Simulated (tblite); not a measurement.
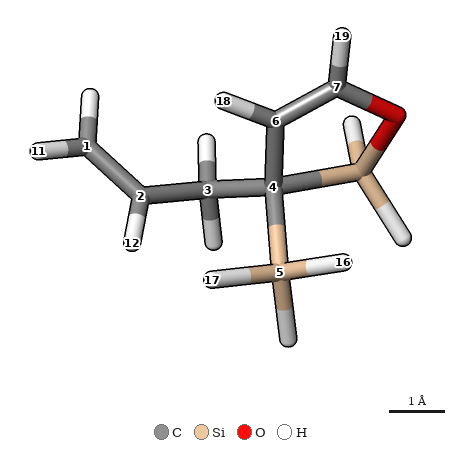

This is the input geometry for a relaxation of C$_{6}$H$_{12}$OSi$_{2}$. The picture is a stick view, seen face on.

Theory: tblite 0.8.0, GFN2-xTB geometry optimisation, gas phase.

```xyz
21

C     2.9390    0.5270    0.1935
C     1.9506   -0.3262   -0.0809
C     0.8042   -0.5412    0.8424
C    -0.4569   -0.1890    0.0621
Si   -0.6655   -1.2845   -1.4458
C    -0.5524    1.2298   -0.2871
C    -1.6687    1.8275   -0.1368
O    -2.7274    1.1085    0.3572
Si   -1.9822   -0.2844    1.1470
H     2.9366    1.1446    1.1120
H     3.7731    0.6770   -0.4734
H     2.0604   -0.8892   -1.0169
H     0.7362   -1.6378    1.0723
H     0.8793    0.0275    1.7742
H    -0.7613   -2.7000   -1.1032
H    -1.8754   -0.8257   -2.1502
H     0.5111   -1.1118   -2.3170
H     0.3575    1.7523   -0.6752
H    -1.8101    2.9095   -0.3768
H    -2.7317   -1.5051    0.9738
H    -1.7253    0.1082    2.5284
```

**Predict the outcome.**

The energy falls by 69.4 kJ/mol in 95 geometry steps. The largest move after the best rigid fit is that of H20, 0.60 Å. Largest moves by element: H 0.60 Å, O 0.50 Å, C 0.18 Å, Si 0.09 Å. Some distances before and after: O8–Si9 1.766 → 1.646 Å, C4–Si9 1.874 → 1.925 Å, C6–C7 1.275 → 1.322 Å, C6–H18 1.119 → 1.076 Å. Bond angles that change, for instance: C7–O8–Si9 104.4° → 111.9°, C3–C2–H12 122.2° → 115.3°, C2–C3–C4 106.6° → 112.7°. Among other motions, torsion angles change about C4–Si9 by about 20°, O8–Si9 by about 20°. Cost: 0.94 s on 1 thread of Arm Neoverse V1 (shared host).

Step by step:

```
step  E − E(0), kJ/mol
   0              0.00
   1            -20.97
   2            -37.85
   3            -43.21
   4            -46.13
   5            -50.02
   6            -52.06
   7            -54.18
   8            -56.16
   9            -57.95
  10            -59.37
  14            -62.50
  19            -64.58
  23            -66.11
  28            -66.90
  32            -67.28
  37            -67.94
  41            -68.19
  46            -68.45
  50            -68.76
  55            -69.02
  59            -69.12
  64            -69.21
  68            -69.25
  73            -69.29
  77            -69.32
  82            -69.33
  86            -69.35
  91            -69.37
  95            -69.39
```

Final geometry:

```xyz
21

C     2.9352    0.6073    0.2261
C     2.0483   -0.3470    0.0129
C     0.8114   -0.5474    0.8260
C    -0.4756   -0.2354    0.0374
Si   -0.6638   -1.3364   -1.5150
C    -0.4988    1.1946   -0.4207
C    -1.5448    1.9063   -0.0359
O    -2.4843    1.2953    0.7542
Si   -2.0508   -0.2441    1.1436
H     2.8234    1.3122    1.0346
H     3.8106    0.7276   -0.3900
H     2.1822   -1.0428   -0.8055
H     0.7682   -1.5876    1.1634
H     0.8574    0.0940    1.7111
H    -0.4400   -2.7324   -1.1255
H    -2.0128   -1.1722   -2.0574
H     0.2920   -0.9571   -2.5586
H     0.2938    1.5939   -1.0295
H    -1.7690    2.9338   -0.2706
H    -3.1271   -1.1305    0.7235
H    -1.7644   -0.3153    2.5754
```

After the run, drawn alike:

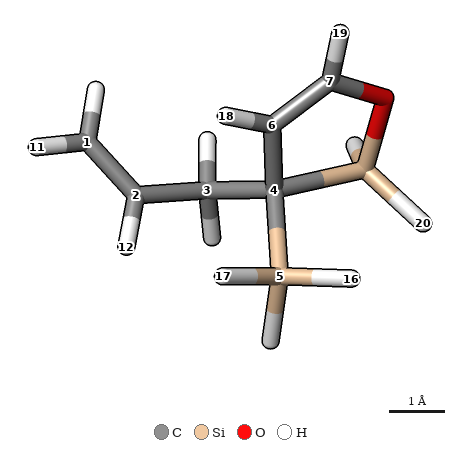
